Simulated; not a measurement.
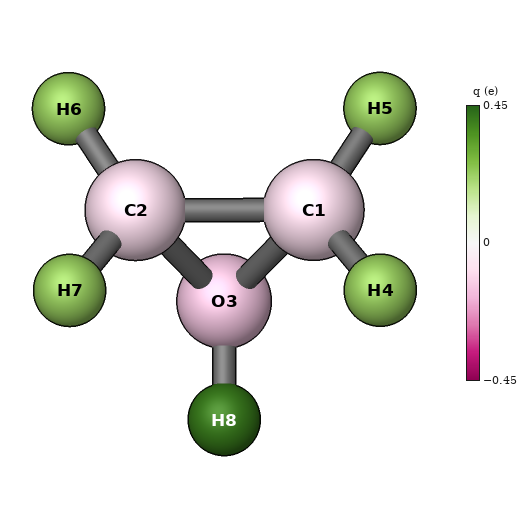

Atoms are coloured by their Mulliken charges. State: charge +1, singlet. The geometry was computed by an optimisation with PBE0-D4/def2-TZVP. No frequency run is at hand to confirm it as a minimum. Method: RKS PBE0-D4/def2-TZVP.

Give the Mulliken charges atom by atom.

```json
{"atom": "C1", "value (e)": "−0.09"}
{"atom": "C2", "value (e)": "−0.09"}
{"atom": "O3", "value (e)": "−0.14"}
{"atom": "H4", "value (e)": "0.23"}
{"atom": "H5", "value (e)": "0.23"}
{"atom": "H6", "value (e)": "0.23"}
{"atom": "H7", "value (e)": "0.23"}
{"atom": "H8", "value (e)": "0.41"}
```

Mulliken values depend strongly on the basis set and can even reverse the polarity of a bond.

Cost: the PBE0-D4/def2-TZVP relaxation behind this (8 atoms in its input) took 12 s (wall time) on 2 threads of Arm Neoverse V1. The host was shared, and the program was a development build.
